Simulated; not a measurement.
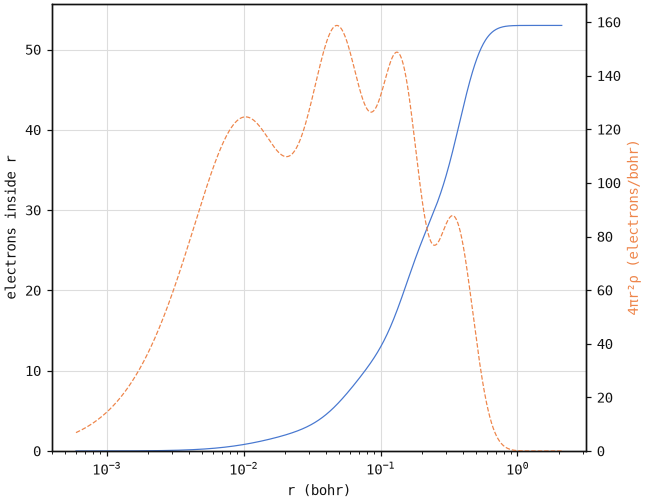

The polonium ion Po³¹⁺ in the configuration [Kr] 4d10 4f7 (open shells shared over both j by 2j + 1). The calculation used the in-house radial solver at this level: Dirac Kohn-Sham, PBE, spin-unpolarised, spherical densities, point nucleus.

The plot shows the number of electrons inside radius r (solid) and the radial density 4πr²ρ (dashed).

Describe it and give its main numbers.

The count levels off at 53 electrons. Half of them lie within 0.205 bohr, 90 % within 0.479 bohr and 99 % within 0.692 bohr. The radial density has minima at 0.0205, 0.0852 and 0.249 bohr, where the count stands at 2.0, 11.0 and 30.1; these part the shells that the density resolves.

Run time: the run behind this took 0.1 s on one thread (processor not recorded).
